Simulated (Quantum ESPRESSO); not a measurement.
# Bands of Bi₂Se₃ quintuple layer, 1 layer along high-symmetry lines

Bi₂Se₃ quintuple layer, 1 layer; a = 4.184 Å in the plane. These bands were computed with PBE in Quantum ESPRESSO. Dots are the computed points. Zero is the top of the valence band.

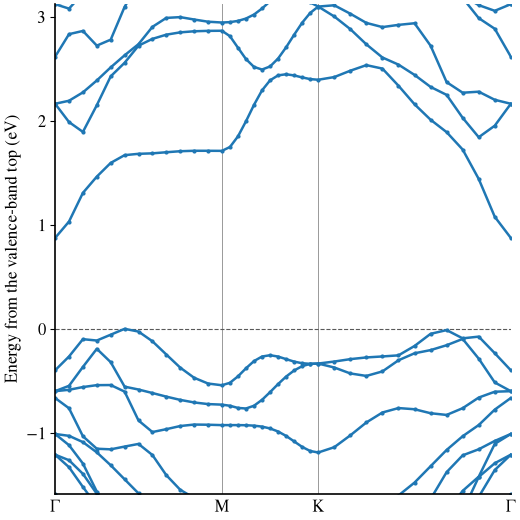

**Where on the path is the highest filled state?** Between Γ and M (about 42 % of the way from Γ). Another maximum, between Γ and K (about 33 % of the way from Γ), lies only 12 meV lower.

**Where does the lowest empty state lie?** At Γ.

**Is the gap on this path direct, and how large is it?** Indirect, 0.87 eV; the smallest vertical gap is 1.27 eV.

Spin–orbit coupling is left out.

Wall times in the study that this comes from, which may hold more runs than are used here (Quantum ESPRESSO's pw.x, PBE, Bi2Se3, 5 atoms, cutoff 40 Ry), all on 4 MPI ranks of Arm Neoverse V2, shared host:

| run | k-mesh | wall time |
| --- | --- | --- |
| SCF | 12×12×1 | 39 s |
| bands at fixed density | – | 57 s |

Each time is that of one step. Some steps read the files of earlier runs, which need not all be listed here.

[This study's Quantum ESPRESSO runs used version 7.5.]
